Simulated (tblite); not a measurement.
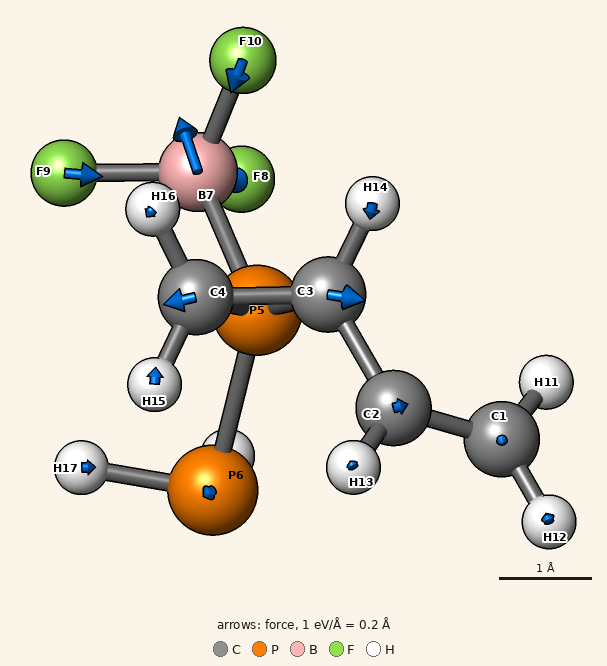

Starting geometry of C$_{4}$H$_{8}$BF$_{3}$P$_{2}$ with the computed forces as blue arrows. Style: ball-and-stick. Shown from a free direction.

Method: GFN2-xTB geometry optimisation, gas phase (tblite 0.8.0). 

What follows when this structure is relaxed?

It isn't relaxed: the largest force vector, on the B atom, is 3.74 eV/Å. The final displacements have little in common with the starting forces (cosine between the two patterns 0.20). The largest move after the best rigid fit is that of an H atom, 1.23 Å. By element the largest moves are H 1.23 Å, P 0.62 Å, B 0.56 Å, F 0.53 Å, C 0.41 Å. Near-neighbour distances that change, for instance: B–P 1.904 → 2.322 Å, B–F 1.459 → 1.331 Å, C–C 1.443 → 1.503 Å, H–P 1.453 → 1.396 Å. Among the angles between lasting bonds that change: P–P–B 118.2° → 136.7°, C–P–P 119.2° → 104.5°, P–B–F 109.5° → 98.1°. Among other motions, torsion angles change about P–P by about 55°, C–C by about 50°, B–P by about 20°. Over 126 geometry steps the energy falls by 25.5 kcal/mol. The run took 1.2 s on 1 thread of Arm Neoverse V1, with other jobs on the host.
